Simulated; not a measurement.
# IrRu4: further runs on a relaxed guess

The task, for IrRu4: compute bands, density of states and charges, tighten the relaxation, test it by its phonons and get its elastic tensor.

Computed with an electronic-structure code (DFT PBE, scalar-relativistic, plane waves, PAW, unless a step's input says otherwise).

1 further run of the same task is left out (it didn't finish). Runs told in other sessions of the task aren't counted.

### Step 1. The starting structure

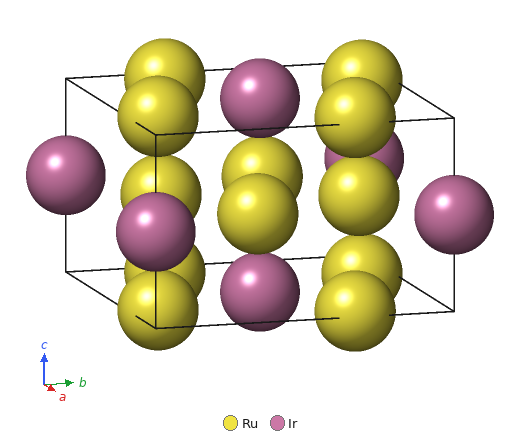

Start, viewed slightly off an axis; ruthenium yellow, iridium pink. Atoms on the faces are drawn again on the opposite ones. The cell drawn here is the conventional one.

As a file:

```xyz
5
Lattice="-3.0208 3.0208 1.9105 3.0208 -3.0208 1.9105 3.0208 3.0208 -1.9105" Properties=species:S:1:pos:R:3 pbc="T T T"
Ru    1.1959    2.4260    1.9105
Ru    2.4260   -1.1959    1.9105
Ru    0.5948    4.2167    0.0000
Ru    1.8248    0.5948    0.0000
Ir    0.0000    0.0000    1.9105
```

It is the end of an earlier relaxation with the same method, from a generated guess; it needn't be the stable form of this composition. At a tolerance of 0.05 Å it has space group I4/m (No. 87); it has 13.95 Å³/atom, an uncorrected energy of +0.04 eV/atom over the elements.

### Step 2. Static run: bands, density of states and charges

input.yaml

```yaml
crystal:
  lattice:
    - [-3.0207501, 3.0207501, 1.9105151]
    - [3.0207501, -3.0207501, 1.9105151]
    - [3.0207501, 3.0207501, -1.9105151]
  atoms:
    - { symbol: Ru, position: [0.901549, 0.69795, 0.599499] }
    - { symbol: Ru, position: [0.30205, 0.901549, 0.203599] }
    - { symbol: Ru, position: [0.69795, 0.098451, 0.796401] }
    - { symbol: Ru, position: [0.098451, 0.30205, 0.400501] }
    - { symbol: Ir, position: [0.5, 0.5, 0.0] }
basis:
  ecutwfc: 420
kpoints:
  mp_grid: { grid: [12, 12, 12] }
  band_path:
    path:
      - [[0.0, 0.0, 0.0], [-0.5, 0.5, 0.0], [-0.5, 0.5, 0.5], [0.0, 0.0, 0.0], [-0.35000262, -0.35000262, 0.35000262]]
      - [[-0.64999738, 0.35000262, 0.64999738], [-0.5, 0.5, 0.5]]
      - [[-0.5, 0.5, 0.0], [-0.75, 0.25, 0.25], [-0.5, 0.0, 0.5], [0.0, 0.0, 0.0]]
    npoints: 14
hamiltonian:
  xc: pbe
scf:
  occupations: { method: gaussian, width: 0.1 }
  n_extra_bands: 12
output:
  forces: true
  stress: true
  eigenvalues: true
  populations: true
  dos: { projected: true, de: 0.02, nscf_kmesh: { grid: [15, 15, 15] } }
  bader: true
```

Command:

```
$ dft run input.yaml --threads 1 --pin off --max-ram 3072MiB --backend cpu --events-out ev --progress --plain --runs-dir out
```

The program printed:

```text
Warning: RAYON_NUM_THREADS=1 ignored (pool sized by the plan → 1); use --threads N
scf.n_extra_bands = 12 over 41 filled bands (N_el = 81.0): the run solves 53 bands
Engine: dft, x86_64-unknown-linux-gnu
Pseudopotentials: kind: paw
Pseudopotential: Ru, paw, valence charge 16, recommended cutoff 420 eV (normal), Ru.paw
Pseudopotential: Ir, paw, valence charge 17, recommended cutoff 420 eV (normal), Ir.paw
Functional definition: PBE
  parameter kappa = 0.804
  parameter beta = 0.06672455060314922
  exchange = pbe_x(kappa = kappa, mu = beta*pi^2/3)
  correlation = pbe_c(beta = beta)
Crystal: 5 atoms, lattice volume = 69.733 Å³
Basis set: ecut = 420 eV, 1359 PW (Γ), exchange–correlation on 64×64×64 points (8 copies of the dense FFT grid, shifted against one another)
Bands: 53, of which v1, the nominal top of the filled ones, is band 41 counted from 1 (40 counted from 0)
Symmetry: 8 space group operations
Space group: I4/m (ITA 87), of the structure as read, at distance tolerance 4.1e-5 Å
k-points: 242 of 1728
Non-local potential: Ru, projectors of the file, l = 0: 3, l = 1: 2, l = 2: 2, l = 3: 1
Non-local potential: Ir, projectors of the file, l = 0: 3, l = 1: 2, l = 2: 2, l = 3: 1
PAW form: soft (Blöchl's): semilocal exchange-correlation on the pseudo side does not see the compensation charge
PAW one-centre angular grid: Ru, 590 points (default); XC on 64 Gauss nodes
PAW one-centre angular grid: Ir, 590 points (default); XC on 64 Gauss nodes
Initial density: superposition of atomic densities (neutral atoms: chi_scale 0, normalization atom), corrected by the library's trained network
Initial wavefunctions: pseudopotential atomic-orbital guess
Functional: x = pbe(κ = 0.804, μ = 0.2195149727645171), c = pbe(β = 0.06672455060314922)
SCF iter   1: F=—  HF=-35449.870089 eV  |F-HF|=—  |Δ(HF+E_count)|=         —  Δρ=6.24e-3  dr2=2.28e-2  ethr=1.77e-3  ⟨swp⟩=5.5  Hψ=41819  notcnv=0  defer=173
preconditioner: auto → Kerker (q_TF=auto, 2.797 Å⁻¹)  [metal: Δε(μ)=0.005 eV  Ē_g=7.725 eV  σ=0.100 eV  W_gap=0.03  n_scr=16 (ndim 8)  ℏωp=28.5 eV  f_vac=0.000  D(μ)=5.49/eV (n_scr^D=62)]
SCF iter   2: F=—  HF=-35449.873887 eV  |F-HF|=—  |Δ(HF+E_count)|=   3.80e-3  Δρ=3.52e-3  dr2=7.83e-3  ethr=2.82e-5  ⟨swp⟩=2.3  Hψ=23451  notcnv=0  defer=228
SCF iter   3: F=—  HF=-35449.874188 eV  |F-HF|=—  |Δ(HF+E_count)|=   3.01e-4  Δρ=3.44e-4  dr2=8.30e-5  ethr=9.67e-6  ⟨swp⟩=1.4  Hψ=12384  notcnv=0  defer=228
SCF iter   4: F=—  HF=-35449.874146 eV  |F-HF|=—  |Δ(HF+E_count)|=   4.18e-5  Δρ=1.27e-4  dr2=2.32e-5  ethr=1.02e-7  ⟨swp⟩=2.0  Hψ=21171  notcnv=0  defer=228
SCF iter   5: F=—  HF=-35449.874143 eV  |F-HF|=—  |Δ(HF+E_count)|=   3.33e-6  Δρ=3.58e-5  dr2=4.64e-7  ethr=2.87e-8  ⟨swp⟩=2.2  Hψ=16229  notcnv=0  defer=228
SCF iter   6: F=-35449.874143 eV  HF=-35449.874143 eV  |F-HF|=4.18e-9  |Δ(HF+E_count)|=   9.61e-8  Δρ=7.35e-6  dr2=2.17e-8  ethr=1.23e-10  ⟨swp⟩=9.0  Hψ=52416  notcnv=0
SCF 1 converged in 6 iterations: F = -35449.874143 eV  dr2 = 2.17e-8
NSCF: frozen V_eff on 115 k-points
NSCF: frozen V_eff on 456 k-points
SCF converged after 6 iterations
Free energy (F): -35449.874143 eV
Harris-Foulkes:  -35449.874143 eV  (|F-HF|=4.18e-9)
Internal energy: -35449.846748 eV  (E = F + TS)
E sigma→0 (E₀):  -35449.860445 eV
Entropy (-TS):   -0.027395 eV (-5.479 meV/atom)
Fermi energy:    23.358356 eV
--- Per-component energies (eV) ---
  E_band       = -333.985438
  E_kinetic    = 2676.620529
  E_local      = -6191.342653  (includes V_loc(G=0)·N_el)
  E_nonlocal   = 1445.108248
  E_hartree    = 2054.947208
  E_xc         = -1029.482668
  E_vxc        = -1256.111566  (∫ρ·V_xc dr)
  E_paw        = -23066.097721  (= ΣΔE_a)
  E_vpaw       = -1118.153212  (= ΣTr[D̂ρ^β])
  E_aug_tail   = -0.000667  (compensation charges beyond the density's cutoff)
  E_ewald      = -11339.599023
  E_smearing   = -0.027395  (= −TS)
  E_closure    = 0.000000  (closes the sum)
  Σ components = -35449.874143   (vs F -35449.874143, Δ=0.00e0)
--- Forces (eV/Å), atoms counted from 1 ---
  atom   1  Ru     0.00254464    -0.00203579    -0.00000000
  atom   2  Ru    -0.00203579    -0.00254464     0.00000000
  atom   3  Ru     0.00203579     0.00254464    -0.00000000
  atom   4  Ru    -0.00254464     0.00203579     0.00000000
  atom   5  Ir     0.00000000     0.00000000    -0.00000000
  max |Σ_I F_I| component: 6.94e-18 eV/Å
--- Stress (GPa, compression-positive) ---
        0.007382       0.000000       0.000000
       -0.000000       0.007382      -0.000000
        0.000000      -0.000000      -0.022236
  P = ⅓ Tr σ = -0.0025 GPa (-0.025 kbar)
--- Band table (eV; the first three rows and the last of 242) ---
  k-point 0: bands = ["-69.1072", "-49.6488", "-49.4850", "-49.4850", "-49.4823", "-25.9864", "-25.9864", "-25.9715", "-19.8698", "-19.8446", "-19.6529", "-19.6418", "-19.6418", "-19.6149", "-19.6149", "-19.4217", "-19.3971", "-19.2018", "-19.1807", "-19.1807", "14.8365", "18.2920", "18.3651", "18.6438", "18.6438", "18.8288", "18.8288", "19.1121", "19.1750", "19.7628", "20.1527", "20.3648", "20.3648", "20.6538", "20.6538", "20.7023", "22.8044", "22.9314", "23.1177", "23.1177", "23.1191", "23.1576", "24.6420", "24.6420", "24.6470", "24.7473", "29.2427", "29.8094", "29.8094", "30.1615", "34.8036", "35.1503", "35.6409"]
  k-point 1: bands = ["-69.1072", "-49.6467", "-49.4918", "-49.4847", "-49.4779", "-25.9866", "-25.9860", "-25.9716", "-19.8728", "-19.8376", "-19.6845", "-19.6466", "-19.6347", "-19.6146", "-19.5804", "-19.4212", "-19.3929", "-19.2046", "-19.1922", "-19.1808", "14.9133", "18.0526", "18.3039", "18.4912", "18.6746", "18.8016", "18.8055", "19.2374", "19.5086", "19.5111", "19.9858", "20.3224", "20.6036", "20.6911", "20.6917", "21.0219", "22.6546", "22.8274", "23.0256", "23.0812", "23.1815", "23.4464", "24.1975", "24.4496", "24.8824", "25.0668", "28.4413", "29.5210", "29.8621", "31.1477", "34.6410", "34.7216", "35.2781"]
  k-point 2: bands = ["-69.1072", "-49.6406", "-49.5022", "-49.4837", "-49.4747", "-25.9870", "-25.9847", "-25.9718", "-19.8846", "-19.8115", "-19.7246", "-19.6582", "-19.6170", "-19.6139", "-19.5316", "-19.4202", "-19.3827", "-19.2254", "-19.2129", "-19.1809", "15.1380", "17.6701", "18.0920", "18.2635", "18.6866", "18.7236", "18.7827", "19.3687", "19.4501", "19.9094", "19.9862", "20.2260", "20.4629", "20.8024", "20.8201", "21.8830", "22.4921", "22.7206", "22.8777", "23.0798", "23.1574", "23.6992", "23.8555", "24.2510", "25.0697", "25.3349", "27.3367", "29.1341", "29.9237", "32.4231", "33.9179", "34.4650", "34.8937"]
  k-point 241: bands = ["-69.1071", "-49.5487", "-49.5351", "-49.5351", "-49.4840", "-25.9817", "-25.9817", "-25.9740", "-19.9024", "-19.7811", "-19.7738", "-19.6061", "-19.6061", "-19.4004", "-19.4004", "-19.3929", "-19.3929", "-19.3710", "-19.3270", "-19.3152", "16.8142", "17.3052", "17.4544", "18.0595", "18.3173", "18.3173", "18.3715", "18.3715", "18.6640", "18.7742", "20.7510", "20.8241", "21.0612", "21.0612", "23.0769", "23.0769", "23.2310", "23.2348", "23.2520", "23.3668", "23.4025", "23.4025", "24.8756", "25.1425", "25.3530", "25.3530", "25.4185", "25.4283", "25.4283", "26.5935", "36.1786", "36.2890", "36.2890"]
--- Löwdin populations: 5 sites ---
  site symbol       q [e]
     0     Ru     15.9517
     1     Ru     15.9517
     2     Ru     15.9517
     3     Ru     15.9517
     4     Ir     16.6352
  spilling = 0.006891 (of n_electrons = 81.000000)
--- Bader charges: 5 sites ---
  site symbol  charge [e]  shift [e]
     0     Ru      0.0955     0.0001
     1     Ru      0.0955     0.0001
     2     Ru      0.0955     0.0001
     3     Ru      0.0955     0.0001
     4     Ir     -0.3818     0.0004
  estimated error of the sums over rays = 6.1e-4 e
```

Wall time 3.2 min (1 thread of AMD EPYC 7R43 (Zen 3), shared host); peak memory 1.2 GiB.

By site:

| atom | Löwdin electrons | Bader charge (e) | Bader volume (Å³) |
| --- | --- | --- | --- |
| Ru1 | 15.95 | +0.10 | 13.5 |
| Ru2 | 15.95 | +0.10 | 13.5 |
| Ru3 | 15.95 | +0.10 | 13.5 |
| Ru4 | 15.95 | +0.10 | 13.5 |
| Ir5 | 16.64 | -0.38 | 15.7 |

The Löwdin counts miss 0.56 of the 81 electrons, which the atomic orbitals do not span, so they are no charges.

From bands.tsv, the levels nearest the Fermi level at the path's corners, in eV from the Fermi level:

```
point  band 37  band 38  band 39  band 40  band 41  band 42  band 43  band 44
    Γ    -0.55    -0.43    -0.24    -0.24    -0.24    -0.20     1.28     1.28
    X    -1.20    -0.90    -0.65    -0.43     0.63     0.69     1.29     1.39
    M    -0.13    -0.12    -0.11     0.01     0.04     0.04     1.52     1.78
    Γ    -0.55    -0.43    -0.24    -0.24    -0.24    -0.20     1.28     1.28
    Z    -1.49    -1.49     0.08     0.60     0.60     1.10     1.17     1.22
   Z0    -1.49    -1.49     0.08     0.60     0.60     1.10     1.17     1.22
    M    -0.13    -0.12    -0.11     0.01     0.04     0.04     1.52     1.78
    X    -1.20    -0.90    -0.65    -0.43     0.63     0.69     1.29     1.39
    P    -2.05    -2.00    -2.00    -0.71     0.39     0.40     0.40     0.45
    N    -1.43    -1.09    -1.00    -0.30    -0.06     0.69     0.77     0.92
    Γ    -0.55    -0.43    -0.24    -0.24    -0.24    -0.20     1.28     1.28
```

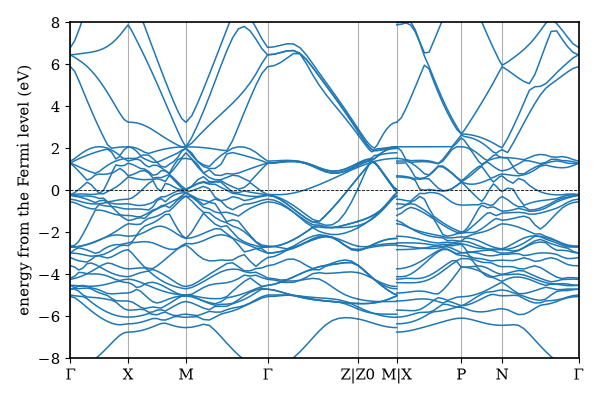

Bands along the path. Deeper bands lie below the window drawn.

Counts of states by energy window (eV from the Fermi level), total and by projection:

```csv
from,to,total,Ru 5s,Ru 4d,Ir 5d
-8,-7,0.41,0.26,0.02,0.00
-7,-6,1.89,0.42,0.88,0.17
-6,-5,6.98,0.89,4.11,1.80
-5,-4,5.82,0.28,3.93,1.48
-4,-3,5.69,0.23,4.18,1.13
-3,-2,8.43,0.39,6.40,1.37
-2,-1,5.69,0.26,4.34,0.86
-1,0,5.95,0.19,4.63,0.92
0,1,5.11,0.15,4.06,0.77
1,2,6.58,0.18,5.27,1.00
2,3,1.41,0.31,0.74,0.14
3,4,1.25,0.38,0.40,0.08
4,5,1.26,0.40,0.27,0.06
5,6,1.18,0.36,0.16,0.04
```

A further 40 or so states lie below the table's range.

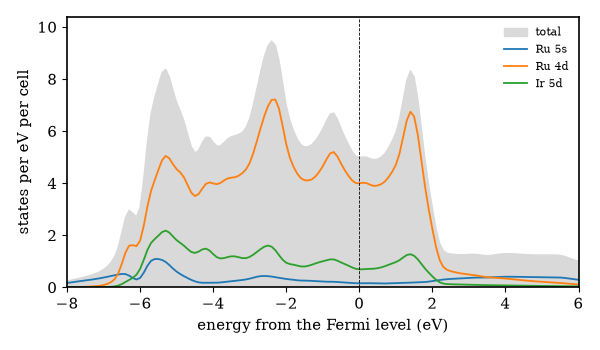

Total and projected density of states, smoothed over about 0.40 eV.

(Continued in part 2 of 3.)
